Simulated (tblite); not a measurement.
**Geometry relaxation of C2H7OSSi (part 1 of 4)**

- system: C2H7OSSi, multiplicity 2
- method: GFN2-xTB geometry optimisation, gas phase (tblite 0.8.0)

It belongs to a series of runs on one base structure; here: H removed from Si.

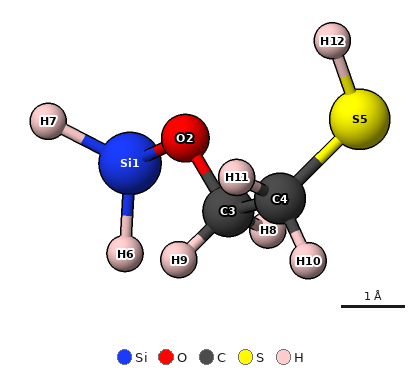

The input geometry (ball-and-stick view, seen at a tilt; atoms are numbered from 1 in the order of the input). Bond lengths as drawn: C–C 1.52 Å, C–H 1.11 to 1.12 Å, C–O 1.40 Å, C–S 1.80 Å, H–S 1.41 Å, H–Si 1.46 to 1.47 Å and O–Si 1.73 Å.

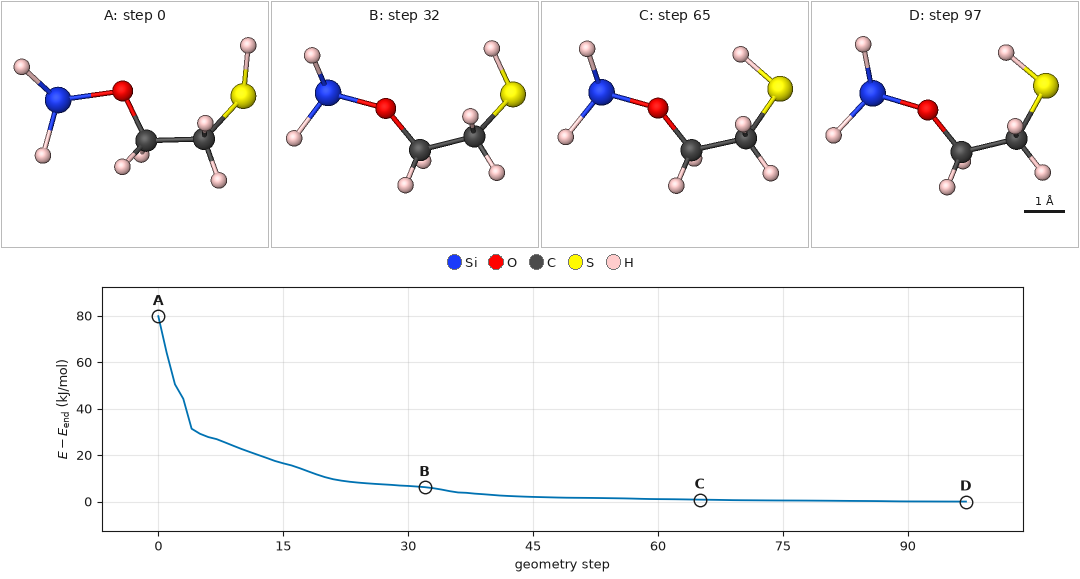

Frames of the relaxation (ball-and-stick view, seen at a tilt) above the curves, on which the letters mark them (steps are counted from 0).

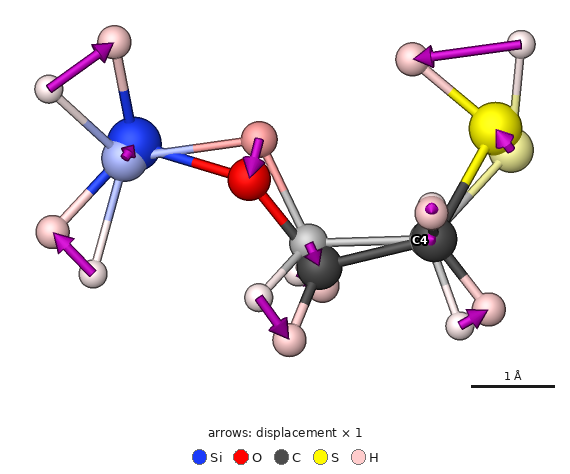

Start (faint) and end (solid) with the displacements as pink arrows, at true length (ball-and-stick view, seen at a tilt). The two geometries are laid on each other by the best rigid fit. The largest move after the best rigid fit is that of H12, 1.35 Å. By element the largest moves are H 1.35 Å, O 0.52 Å, S 0.36 Å, C 0.32 Å, Si 0.22 Å. Among the contacts that change: Si1–O2 1.725 → 1.636 Å, S5–H12 1.406 → 1.330 Å, C4–H10 1.119 → 1.088 Å, Si1–H7 1.471 → 1.448 Å. Among the angles that change: Si1–O2–C3 105.5° → 130.3°, C4–S5–H12 112.0° → 94.8°, O2–Si1–H7 111.7° → 98.5°. The energy falls by 79.8 kJ/mol in 97 geometry steps. The largest force component goes from 1.9 to 0.003 eV/Å. (Atoms are counted from 1 in the order of the input.)

The input and output of the run follow.

**Input**
```
{"job": {"kind": "relax", "xc": "GFN2-xTB", "basis": "xTB"}, "charge": 0, "multiplicity": 2}
Si     2.314200     0.472800     0.504600
O      0.616300     0.758800     0.393600
C      0.058300    -0.456700    -0.024800
C     -1.450900    -0.355000    -0.176100
S     -2.296300     0.051000     1.365500
H      2.723100    -0.754700    -0.170900
H      3.092300     1.652100     0.096300
H      0.356200    -1.237800     0.720800
H      0.567900    -0.693100    -0.986200
H     -1.800900    -1.336800    -0.582900
H     -1.653400     0.466200    -0.892400
H     -2.525700     1.432500     1.491300
```

The first line tells a small driver script what to run in tblite; the rest is the geometry in Å.

Command:
```bash
OMP_NUM_THREADS=1 python <driver script> task.json out
```

**What the program printed**
```
step      E/eV     max force
  0    -458.22319    1.969
  1    -458.38593    1.298
  2    -458.52731    1.121
  3    -458.59185    1.048
  4    -458.72535    0.620
  5    -458.74783    0.357
  6    -458.76255    0.318
  7    -458.77177    0.303
  8    -458.78635    0.320
  9    -458.80129    0.364
 10    -458.81588    0.346
 11    -458.82929    0.316
 12    -458.84255    0.321
 13    -458.85554    0.290
 14    -458.86911    0.346
 15    -458.87970    0.287
 16    -458.88916    0.322
 17    -458.90175    0.322
 18    -458.91559    0.416
 19    -458.92912    0.432
 20    -458.94119    0.326
 21    -458.95066    0.220
 22    -458.95710    0.235
 23    -458.96206    0.187
 24    -458.96578    0.162
 25    -458.96880    0.135
 26    -458.97140    0.114
 27    -458.97367    0.155
 28    -458.97586    0.115
 29    -458.97883    0.108
 30    -458.98060    0.138
 31    -458.98318    0.189
 32    -458.98603    0.212
 33    -458.99053    0.215
 34    -458.99671    0.207
 35    -459.00397    0.216
 36    -459.00973    0.211
 37    -459.01127    0.253
 38    -459.01497    0.193
 39    -459.01752    0.116
 40    -459.02041    0.098
 41    -459.02339    0.138
 42    -459.02530    0.145
 43    -459.02695    0.104
 44    -459.02840    0.088
 45    -459.02959    0.098
 46    -459.03054    0.096
 47    -459.03149    0.083
 48    -459.03243    0.074
 49    -459.03313    0.069
 50    -459.03351    0.055
 51    -459.03378    0.052
 52    -459.03411    0.063
 53    -459.03458    0.062
 54    -459.03514    0.069
 55    -459.03568    0.077
 56    -459.03626    0.075
 57    -459.03711    0.068
 58    -459.03813    0.076
 59    -459.03895    0.078
 60    -459.03940    0.057
 61    -459.03967    0.044
 62    -459.04003    0.044
 63    -459.04058    0.064
 64    -459.04121    0.070
 65    -459.04175    0.069
 66    -459.04222    0.067
 67    -459.04272    0.066
 68    -459.04336    0.058
 69    -459.04400    0.058
 70    -459.04435    0.048
 71    -459.04458    0.039
 72    -459.04484    0.043
 73    -459.04513    0.042
 74    -459.04537    0.041
 75    -459.04554    0.033
 76    -459.04566    0.033
 77    -459.04580    0.032
 78    -459.04600    0.037
 79    -459.04624    0.043
 80    -459.04648    0.037
 81    -459.04676    0.046
 82    -459.04709    0.043
 83    -459.04741    0.042
 84    -459.04766    0.044
 85    -459.04787    0.039
 86    -459.04812    0.043
 87    -459.04850    0.049
 88    -459.04903    0.054
 89    -459.04948    0.051
 90    -459.04971    0.037
 91    -459.04982    0.028
 92    -459.04991    0.028
 93    -459.05003    0.027
 94    -459.05017    0.040
 95    -459.05027    0.019
 96    -459.05032    0.011
 97    -459.05032    0.004
```

**Trajectory as extended XYZ (Å, eV, eV/Å), 66 of the 98 frames kept, from step=0 to step=97**
```
12
Properties=species:S:1:pos:R:3:forces:R:3 step=0 energy=-458.22319
Si    2.3142    0.4728    0.5046   -0.4750   1.1030   0.3480
O     0.6163    0.7588    0.3936    1.9020  -0.5070  -0.0630
C     0.0583   -0.4567   -0.0248    0.3230  -0.1620   0.2300
C    -1.4509   -0.3550   -0.1761    0.4810   0.4390  -1.2550
S    -2.2963    0.0510    1.3655   -0.6950   0.1910   1.0230
H     2.7231   -0.7547   -0.1709   -0.0440   0.0770  -0.0110
H     3.0923    1.6521    0.0963   -0.4800  -0.2610   0.0640
H     0.3562   -1.2378    0.7208   -0.5500   0.2080  -0.5030
H     0.5679   -0.6931   -0.9862   -0.8530  -0.3790   0.1730
H    -1.8009   -1.3368   -0.5829   -0.1330   0.8750   0.5490
H    -1.6534    0.4662   -0.8924   -0.0850  -0.5190   0.2140
H    -2.5257    1.4325    1.4913    0.6090  -1.0650  -0.7670
12
Properties=species:S:1:pos:R:3:forces:R:3 step=1 energy=-458.38593
Si    2.3074    0.4886    0.5096    0.0040   0.5100   0.3050
O     0.6435    0.7515    0.3927    1.2160  -0.4410  -0.1020
C     0.0630   -0.4590   -0.0215    0.1190   0.1020  -0.0090
C    -1.4440   -0.3487   -0.1940    0.3830   0.2740  -0.1200
S    -2.3062    0.0538    1.3801   -0.3680  -0.0720   0.4630
H     2.7225   -0.7536   -0.1711   -0.0960   0.2960   0.1170
H     3.0854    1.6484    0.0972   -0.3510  -0.0430  -0.0110
H     0.3484   -1.2348    0.7136   -0.4610   0.0090  -0.2730
H     0.5557   -0.6985   -0.9837   -0.6700  -0.3950   0.0650
H    -1.8027   -1.3243   -0.5751   -0.1520   0.6250   0.3890
H    -1.6546    0.4588   -0.8894   -0.1530  -0.0640  -0.1460
H    -2.5170    1.4173    1.4803    0.5280  -0.8000  -0.6770
12
Properties=species:S:1:pos:R:3:forces:R:3 step=3 energy=-458.59185
Si    2.3187    0.5160    0.5322    0.8490  -0.4830   0.3790
O     0.7103    0.7248    0.3846   -0.3150  -0.0250  -0.1430
C     0.0712   -0.4528   -0.0206   -0.0870   0.1220  -0.0860
C    -1.4230   -0.3268   -0.2001   -0.2380   0.3000   0.7880
S    -2.3284    0.0438    1.4080    0.1610  -0.5820  -0.3180
H     2.7166   -0.7335   -0.1628   -0.0160   0.3380   0.1950
H     3.0642    1.6498    0.0949    0.0180   0.5020  -0.1940
H     0.3181   -1.2356    0.6970   -0.2390  -0.2450   0.0900
H     0.5129   -0.7254   -0.9823   -0.2310  -0.3450  -0.2530
H    -1.8127   -1.2850   -0.5495   -0.0810   0.1570   0.1610
H    -1.6647    0.4550   -0.8981   -0.1390   0.2970  -0.2090
H    -2.4822    1.3690    1.4355    0.3180  -0.0360  -0.4090
12
Properties=species:S:1:pos:R:3:forces:R:3 step=4 energy=-458.72535
Si    2.3713    0.5169    0.5717    0.0900  -0.1370   0.2660
O     0.7515    0.7014    0.3704    0.0330   0.1840   0.0060
C     0.0754   -0.4437   -0.0218   -0.2180  -0.2280  -0.0940
C    -1.4182   -0.2905   -0.1734   -0.5740   0.0570   0.2270
S    -2.3406    0.0061    1.4187    0.2780  -0.1990  -0.4450
H     2.7115   -0.7009   -0.1467    0.2540  -0.1480   0.0110
H     3.0470    1.6763    0.0831    0.0590   0.4770  -0.1310
H     0.2799   -1.2477    0.6862   -0.0690  -0.1890   0.1810
H     0.4642   -0.7658   -0.9943   -0.0480  -0.1260  -0.1840
H    -1.8250   -1.2426   -0.5187    0.0560  -0.0260   0.0210
H    -1.6797    0.4635   -0.9128   -0.0200   0.2060   0.2360
H    -2.4361    1.3261    1.3762    0.1580   0.1300  -0.0940
12
Properties=species:S:1:pos:R:3:forces:R:3 step=6 energy=-458.76255
Si    2.3919    0.5168    0.5937   -0.0600   0.1280  -0.0560
O     0.7661    0.6969    0.3649    0.0030  -0.1580  -0.0510
C     0.0680   -0.4491   -0.0249   -0.0680  -0.0840   0.0230
C    -1.4357   -0.2777   -0.1600    0.0190  -0.1070  -0.2000
S    -2.3348   -0.0100    1.4064    0.0210   0.1430  -0.0330
H     2.7223   -0.6978   -0.1410    0.2740  -0.1100   0.0610
H     3.0414    1.7021    0.0755   -0.0940   0.1310   0.0330
H     0.2641   -1.2582    0.6894   -0.0650  -0.0130   0.0460
H     0.4451   -0.7834   -1.0042   -0.0770  -0.0100   0.0090
H    -1.8275   -1.2312   -0.5090   -0.0250  -0.1250  -0.1070
H    -1.6859    0.4756   -0.9056   -0.0470   0.1780   0.2590
H    -2.4137    1.3154    1.3535    0.1200   0.0270   0.0150
12
Properties=species:S:1:pos:R:3:forces:R:3 step=7 energy=-458.77177
Si    2.3942    0.5188    0.5968   -0.0470   0.1030  -0.1650
O     0.7670    0.6938    0.3629   -0.0170  -0.2150  -0.0600
C     0.0638   -0.4531   -0.0254    0.0200  -0.0440   0.0230
C    -1.4413   -0.2785   -0.1611    0.1780  -0.1190  -0.2140
S    -2.3314   -0.0097    1.4006   -0.0720   0.1440   0.1190
H     2.7320   -0.7013   -0.1389    0.2390  -0.0010   0.1210
H     3.0389    1.7115    0.0746   -0.1390   0.0380   0.0690
H     0.2603   -1.2611    0.6923   -0.0810   0.0220  -0.0050
H     0.4410   -0.7865   -1.0065   -0.0860  -0.0130   0.0580
H    -1.8280   -1.2335   -0.5105   -0.0600  -0.1040  -0.1380
H    -1.6879    0.4830   -0.8970   -0.0580   0.1580   0.1800
H    -2.4074    1.3159    1.3508    0.1220   0.0300   0.0130
12
Properties=species:S:1:pos:R:3:forces:R:3 step=9 energy=-458.80129
Si    2.4015    0.5297    0.5966    0.0020  -0.0420  -0.3230
O     0.7725    0.6697    0.3522   -0.0580  -0.1260  -0.0410
C     0.0526   -0.4699   -0.0274    0.1410  -0.0020  -0.0310
C    -1.4499   -0.2860   -0.1732    0.2100  -0.0130   0.0210
S    -2.3258   -0.0045    1.3907   -0.1660   0.0140   0.2950
H     2.7802   -0.7079   -0.1207    0.1380   0.2500   0.2260
H     3.0194    1.7473    0.0752   -0.2110  -0.1300   0.1030
H     0.2397   -1.2713    0.7010   -0.0720   0.0040  -0.0810
H     0.4191   -0.8017   -1.0113    0.0100  -0.1010   0.0620
H    -1.8348   -1.2434   -0.5239   -0.1030   0.0810  -0.1960
H    -1.6991    0.5182   -0.8590   -0.0040  -0.0270  -0.0540
H    -2.3741    1.3191    1.3386    0.1140   0.0920   0.0190
12
Properties=species:S:1:pos:R:3:forces:R:3 step=10 energy=-458.81588
Si    2.4066    0.5357    0.5904   -0.0130  -0.0910  -0.2620
O     0.7774    0.6523    0.3447   -0.0580  -0.0040  -0.0240
C     0.0495   -0.4797   -0.0293    0.0790  -0.0140  -0.0510
C    -1.4503   -0.2890   -0.1793    0.0380   0.0590   0.1720
S    -2.3271   -0.0024    1.3926   -0.1040  -0.0200   0.2070
H     2.8112   -0.7048   -0.1044    0.1200   0.2580   0.1970
H     3.0024    1.7657    0.0776   -0.1980  -0.1250   0.0740
H     0.2245   -1.2775    0.7035   -0.0290  -0.0490  -0.0710
H     0.4048   -0.8146   -1.0131    0.0970  -0.1530   0.0070
H    -1.8416   -1.2448   -0.5350   -0.0840   0.2010  -0.1850
H    -1.7059    0.5373   -0.8387    0.0580  -0.1510  -0.1160
H    -2.3503    1.3211    1.3296    0.0950   0.0900   0.0520
12
Properties=species:S:1:pos:R:3:forces:R:3 step=12 energy=-458.84255
Si    2.4133    0.5428    0.5692   -0.1190  -0.0360   0.0820
O     0.7852    0.6228    0.3298   -0.0720   0.1230  -0.0380
C     0.0464   -0.4976   -0.0349   -0.1140  -0.0640  -0.0350
C    -1.4515   -0.2891   -0.1793   -0.2100   0.0790   0.2290
S    -2.3343    0.0012    1.4062    0.0830   0.0350  -0.0730
H     2.8721   -0.6861   -0.0667    0.1660   0.0110   0.0000
H     2.9612    1.7914    0.0848   -0.0990   0.0420  -0.0410
H     0.1970   -1.2921    0.7033    0.0700  -0.1150  -0.0180
H     0.3859   -0.8476   -1.0168    0.1610  -0.1610  -0.0380
H    -1.8580   -1.2314   -0.5628   -0.0480   0.2880  -0.0710
H    -1.7132    0.5587   -0.8111    0.1380  -0.2070  -0.1440
H    -2.3030    1.3263    1.3171    0.0450   0.0060   0.1470
12
Properties=species:S:1:pos:R:3:forces:R:3 step=13 energy=-458.85554
Si    2.4125    0.5449    0.5577   -0.1570   0.0200   0.2430
O     0.7851    0.6110    0.3214   -0.0880   0.0860  -0.0670
C     0.0429   -0.5080   -0.0386   -0.1470  -0.0800  -0.0040
C    -1.4557   -0.2878   -0.1736   -0.1780   0.0600   0.1030
S    -2.3367    0.0051    1.4131    0.1330   0.0600  -0.1440
H     2.9074   -0.6755   -0.0471    0.1780  -0.1050  -0.0880
H     2.9372    1.8032    0.0883   -0.0570   0.1170  -0.0890
H     0.1858   -1.3019    0.7021    0.1010  -0.1030  -0.0060
H     0.3822   -0.8679   -1.0188    0.1120  -0.1170  -0.0010
H    -1.8680   -1.2172   -0.5804   -0.0680   0.2340   0.0140
H    -1.7126    0.5629   -0.8020    0.1460  -0.1410  -0.1430
H    -2.2789    1.3305    1.3165    0.0250  -0.0320   0.1810
12
Properties=species:S:1:pos:R:3:forces:R:3 step=15 energy=-458.87970
Si    2.4018    0.5498    0.5453   -0.0670   0.0290   0.2780
O     0.7761    0.5887    0.2991   -0.0490  -0.0690  -0.1030
C     0.0289   -0.5346   -0.0460   -0.0390  -0.0690   0.0370
C    -1.4697   -0.2844   -0.1617    0.0780   0.0060  -0.2380
S    -2.3345    0.0177    1.4207    0.1060   0.0280  -0.1000
H     2.9915   -0.6581   -0.0101    0.0360   0.0100  -0.0810
H     2.8832    1.8332    0.0912   -0.0660   0.0470  -0.0910
H     0.1694   -1.3269    0.6997    0.0950  -0.0260   0.0070
H     0.3803   -0.9145   -1.0204   -0.0690  -0.0120   0.0970
H    -1.8945   -1.1794   -0.6171   -0.1690  -0.0030   0.1490
H    -1.7029    0.5675   -0.7908    0.1300   0.0870  -0.1520
H    -2.2283    1.3402    1.3288    0.0150  -0.0290   0.1980
12
Properties=species:S:1:pos:R:3:forces:R:3 step=16 energy=-458.88916
Si    2.3957    0.5512    0.5499   -0.0070   0.0300   0.1800
O     0.7709    0.5816    0.2891    0.0110  -0.1120  -0.0850
C     0.0229   -0.5448   -0.0477    0.0470  -0.0510   0.0250
C    -1.4735   -0.2818   -0.1614    0.1580  -0.0060  -0.2810
S    -2.3304    0.0222    1.4202    0.0640  -0.0130  -0.0530
H     3.0189   -0.6516   -0.0010   -0.0560   0.1260  -0.0290
H     2.8639    1.8433    0.0891   -0.0960  -0.0520  -0.0500
H     0.1680   -1.3364    0.6985    0.0570   0.0060   0.0260
H     0.3798   -0.9308   -1.0184   -0.1190   0.0060   0.0880
H    -1.9079   -1.1641   -0.6247   -0.2040  -0.1280   0.1410
H    -1.6947    0.5682   -0.7945    0.1180   0.1770  -0.1440
H    -2.2124    1.3422    1.3396    0.0260   0.0160   0.1810
12
Properties=species:S:1:pos:R:3:forces:R:3 step=18 energy=-458.91559
Si    2.3813    0.5569    0.5785    0.0850   0.0190  -0.1390
O     0.7640    0.5596    0.2602    0.1570  -0.1180   0.0160
C     0.0120   -0.5714   -0.0505    0.1590   0.0050  -0.0440
C    -1.4744   -0.2729   -0.1766    0.1000  -0.0410  -0.1510
S    -2.3152    0.0292    1.4129   -0.0130  -0.0360  -0.0060
H     3.0742   -0.6255    0.0161   -0.2310   0.3280   0.1110
H     2.8122    1.8619    0.0793   -0.1380  -0.2320   0.0750
H     0.1688   -1.3588    0.6978   -0.0730   0.0660   0.0870
H     0.3704   -0.9710   -1.0099   -0.0950  -0.0380  -0.0820
H    -1.9544   -1.1338   -0.6286   -0.1290  -0.2350   0.0490
H    -1.6645    0.5796   -0.8182    0.1140   0.1940  -0.0420
H    -2.1731    1.3455    1.3777    0.0640   0.0890   0.1260
12
Properties=species:S:1:pos:R:3:forces:R:3 step=19 energy=-458.92912
Si    2.3762    0.5619    0.5927    0.0920  -0.0060  -0.2210
O     0.7666    0.5428    0.2441    0.1550  -0.0840   0.0500
C     0.0093   -0.5865   -0.0529    0.1040   0.0130  -0.0850
C    -1.4727   -0.2687   -0.1901   -0.0140  -0.0550  -0.0190
S    -2.3070    0.0320    1.4082   -0.0130   0.0160  -0.0380
H     3.1004   -0.6035    0.0286   -0.2510   0.3230   0.1390
H     2.7795    1.8687    0.0753   -0.1150  -0.2130   0.1040
H     0.1656   -1.3699    0.6997   -0.1230   0.0840   0.0980
H     0.3602   -0.9952   -1.0076   -0.0270  -0.0780  -0.1710
H    -1.9835   -1.1227   -0.6284    0.0020  -0.1440   0.0100
H    -1.6459    0.5924   -0.8305    0.1140   0.0820   0.0320
H    -2.1476    1.3480    1.3998    0.0770   0.0620   0.1020
12
Properties=species:S:1:pos:R:3:forces:R:3 step=21 energy=-458.95066
Si    2.3739    0.5729    0.5992   -0.0210  -0.0220  -0.0570
O     0.7806    0.5004    0.2143   -0.0050  -0.0480  -0.0050
C     0.0051   -0.6179   -0.0638   -0.0820  -0.0420  -0.1070
C    -1.4741   -0.2641   -0.2104   -0.0760  -0.0050   0.1200
S    -2.2964    0.0412    1.4019    0.0260   0.1130  -0.1010
H     3.1551   -0.5489    0.0687   -0.1240   0.0880   0.0360
H     2.7071    1.8833    0.0759   -0.0130   0.0120   0.0410
H     0.1426   -1.3887    0.7070   -0.1240   0.0950   0.0370
H     0.3361   -1.0518   -1.0152    0.0440  -0.0670  -0.1290
H    -2.0320   -1.1023   -0.6379    0.2130   0.0560  -0.0070
H    -1.6134    0.6213   -0.8354    0.0860  -0.1400   0.1010
H    -2.0835    1.3538    1.4343    0.0770  -0.0390   0.0720
12
Properties=species:S:1:pos:R:3:forces:R:3 step=22 energy=-458.95710
Si    2.3732    0.5776    0.5958   -0.0920   0.0050   0.0430
O     0.7858    0.4787    0.2004   -0.0550  -0.0550  -0.0520
C     0.0003   -0.6340   -0.0715   -0.1050  -0.0540  -0.0680
C    -1.4776   -0.2625   -0.2134   -0.0090   0.0110   0.0790
S    -2.2932    0.0485    1.3999    0.0260   0.1120  -0.0840
H     3.1855   -0.5242    0.0915   -0.0660  -0.0080  -0.0250
H     2.6723    1.8945    0.0785    0.0170   0.0720   0.0100
H     0.1263   -1.3966    0.7103   -0.0960   0.0800  -0.0030
H     0.3259   -1.0808   -1.0217    0.0190  -0.0280  -0.0460
H    -2.0474   -1.0896   -0.6482    0.2230   0.0750   0.0100
H    -1.6008    0.6313   -0.8293    0.0620  -0.1480   0.0730
H    -2.0492    1.3563    1.4465    0.0750  -0.0620   0.0620
12
Properties=species:S:1:pos:R:3:forces:R:3 step=24 energy=-458.96578
Si    2.3642    0.5860    0.5955   -0.1290   0.0460   0.0870
O     0.7899    0.4405    0.1724   -0.0580  -0.0210  -0.1010
C    -0.0118   -0.6637   -0.0864   -0.0120  -0.0170   0.0290
C    -1.4808   -0.2583   -0.2157    0.0980   0.0070  -0.0140
S    -2.2865    0.0653    1.3937   -0.0220   0.0200   0.0060
H     3.2332   -0.4827    0.1266   -0.0420  -0.0580  -0.0640
H     2.6139    1.9153    0.0824    0.0290   0.0570   0.0090
H     0.0967   -1.4073    0.7142   -0.0420  -0.0080  -0.0220
H     0.3101   -1.1307   -1.0319   -0.0540   0.0170   0.0620
H    -2.0650   -1.0630   -0.6638    0.1230  -0.0140   0.0060
H    -1.5745    0.6402   -0.8218    0.0100  -0.0110  -0.0260
H    -1.9882    1.3579    1.4734    0.0990  -0.0190   0.0280
```

Run time: the GFN2-xTB geometry optimisation behind this (12 atoms in its input) needed 0.51 s of wall time on one thread of Arm Neoverse V1, with a peak memory of 0.17 GiB. The host was shared with other jobs.
